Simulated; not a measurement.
BH3SClF: several calculations on one system

Part 1: Relaxation

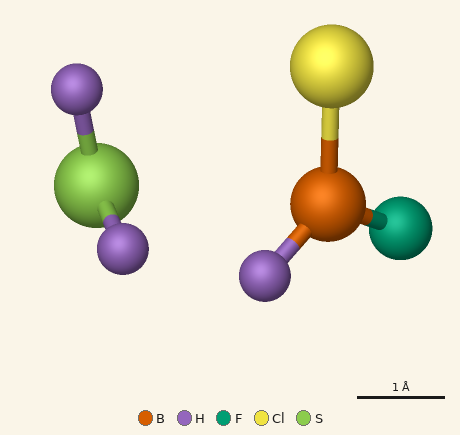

Starting structure of BH3SClF. Style: ball-and-stick. Shown at a tilt.

The run was meant to prepare an end point of a later path (reaction) calculation, from a guessed geometry; whether the relaxed structure still is that end point isn't judged here.

Method: RKS BHLYP-D4/def2-SVP.

Input
```yaml
crystal:
  periodic: [false, false, false]
  atoms:
    - { symbol: B, position_ang: [0.023687, 0.288169, -0.066267] }
    - { symbol: H, position_ang: [-0.105773, 0.254305, 1.116058] }
    - { symbol: F, position_ang: [1.202364, 0.424216, -0.600668] }
    - { symbol: Cl, position_ang: [-1.385367, 0.276003, -1.104944] }
    - { symbol: S, position_ang: [0.033029, -2.679126, 0.802799] }
    - { symbol: H, position_ang: [-1.201058, -2.754088, 0.282203] }
    - { symbol: H, position_ang: [-0.272881, -1.561279, 1.538419] }
basis:
  gaussian: { orbitals: def2-SVP }
hamiltonian:
  xc: { name: BHLYP }
  dispersion: d4
relax:
  f_tol: 0.03
  max_steps: 50
```

Command:
```bash
dft run input.yaml --threads 1 --pin off --max-ram 2048MiB --backend cpu --events-out ev --progress --plain --runs-dir out
```

> Predict the outcome.

Over 39 accepted moves (47 points after the start) the energy falls by 18.0 kJ/mol. Largest force component: 1 eV/Å at the start, 0.022 eV/Å at the end. The line search rejected the trial steps at points 2, 9, 20, 22, 35, 37, 42, 45 of the run, counted from 0. The forces were under the threshold at step 15 (counted from 0), but the run went on from there. H7 moves most after the best rigid fit: 1.31 Å. Largest moves by element: H 1.31 Å, F 0.59 Å, Cl 0.57 Å, S 0.53 Å, B 0.14 Å. Among the contacts that change: S5–H7 1.373 → 1.340 Å, B1–Cl4 1.751 → 1.758 Å, B1–F3 1.301 → 1.307 Å.

Final geometry:

```xyz
7

B     0.1164    0.3951   -0.0663
H     0.4438    0.8579    0.9798
F     1.0088   -0.0421   -0.9150
Cl   -1.5592    0.4711   -0.5931
S    -0.0866   -2.3654    1.2140
H    -0.2220   -2.8701   -0.0205
H    -1.4072   -2.1984    1.3688
```

After the run, drawn alike:

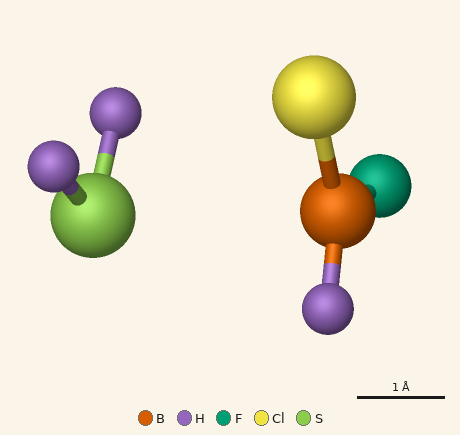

Part 2: Relaxation

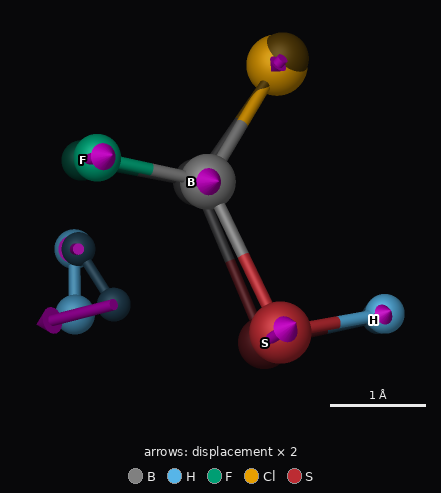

A relaxation of BH3SClF. The starting structure is drawn faded, the final one solid; purple arrows show the displacements, magnified 2 times. The two geometries are superimposed by the best rigid fit.

Style: ball-and-stick. Shown at a tilt.

The run was meant to prepare an end point of a later path (reaction) calculation, from a guessed geometry; whether the relaxed structure still is that end point isn't judged here.

All numbers below come from RKS BHLYP-D4/def2-SVP. (no spin polarisation; force threshold 0.03 eV/Å; at most 50 steps)

> Which element moves most?

Hydrogen: up to 0.59 Å, against 0.39 Å for fluorine.

> What did the optimiser do to the structure, and how much energy did it gain?

The largest move after the best rigid fit is that of an H atom, 0.59 Å. By element the largest moves are H 0.59 Å, F 0.39 Å, S 0.36 Å, B 0.27 Å, Cl 0.11 Å. Near-neighbour distances that change, for instance: B–S 1.854 → 1.796 Å, H–H 0.714 → 0.753 Å, B–Cl 1.746 → 1.754 Å, B–F 1.304 → 1.309 Å. The energy falls by 5.10 kcal/mol in 14 accepted moves (16 points after the start). The largest force component goes from 1.7 to 0.023 eV/Å. The line search rejected the trial steps at points 7, 12 of the run, counted from 0. The forces were under the threshold at step 8 (counted from 0), but the run went on from there. Cost: 54 s on 1 thread of Arm Neoverse V1, with other jobs on the host, peak memory 0.15 GiB.

Limits of the set-up: the start holds two separate molecules, 2.3 Å apart at their closest, whose relative position is a soft coordinate.

Part 3: Path

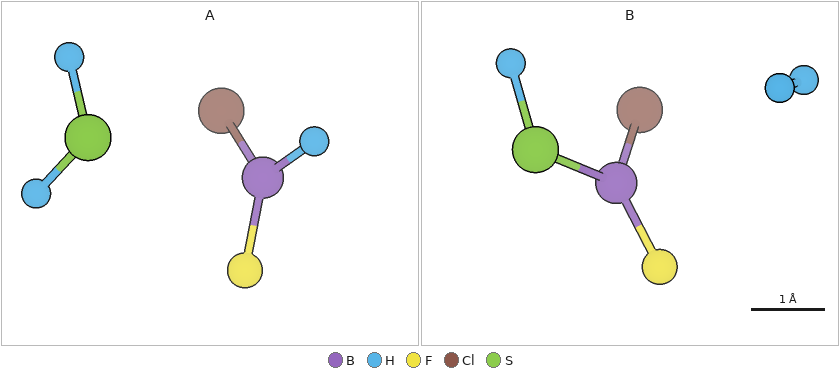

The two relaxed end points of a path for BH3SClF, made up at the start of BHClF and H₂S. A ball-and-stick model, seen at a tilt.

Level of theory: RKS BHLYP-D4/def2-SVP.

Settings: 5 movable images; climbing image; force threshold 0.03 eV/Å; iteration limit 60.

Start:
```xyz
7

B     0.0531    0.4036   -0.0952
H     0.4436    0.8807    0.9224
F     0.8924   -0.0110   -1.0070
Cl   -1.6586    0.4276   -0.4958
S     0.0284   -2.3557    1.2035
H    -0.1835   -2.8699   -0.0162
H    -1.2814   -2.2271    1.4559
```

End:
```xyz
7

B     0.1072   -0.7053   -0.6021
H    -0.7130    0.3625    2.2230
F     1.1392    0.1007   -0.6117
Cl   -1.4676   -0.0466   -1.0039
S     0.3916   -2.4286   -0.1849
H    -0.8832   -2.8219   -0.2972
H    -0.2802   -0.2125    2.4445
```

### Predict the minimum-energy path and its barrier.

The highest point, image 4, lies 1.46 eV above the start and 1.72 eV above the end; the end is at −0.25 eV relative to the start. Breaking: B1–H2 (1.19 → 1.32 at the top → 3.13 Å), S5–H7 (1.34 → 1.64 at the top → 3.50 Å). Forming: B1–S5 (3.05 → 2.05 at the top → 1.80 Å), H2–H7 (3.59 → 1.06 at the top → 0.75 Å). The band converged in 35 iterations, with a climbing image at the top. At the top, the vibrational analysis gives one imaginary mode (1194i cm⁻¹), as a transition state must have.

Energies of the converged images:

| image | path (Å) | E (eV) |
| --- | --- | --- |
| 0 | 0.00 | 0.000 |
| 1 | 0.97 | 0.009 |
| 2 | 1.94 | 0.020 |
| 3 | 2.91 | 0.199 |
| 4 | 3.89 | 1.461 |
| 5 | 4.97 | -0.048 |
| 6 | 6.05 | -0.255 |

The geometry at the top of the path:

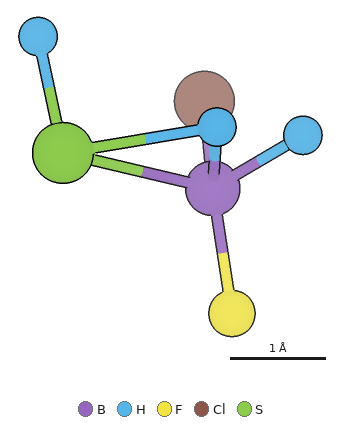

Limits of the set-up: the start holds two separate molecules, 3.0 Å apart at their closest, whose relative position is a soft coordinate.
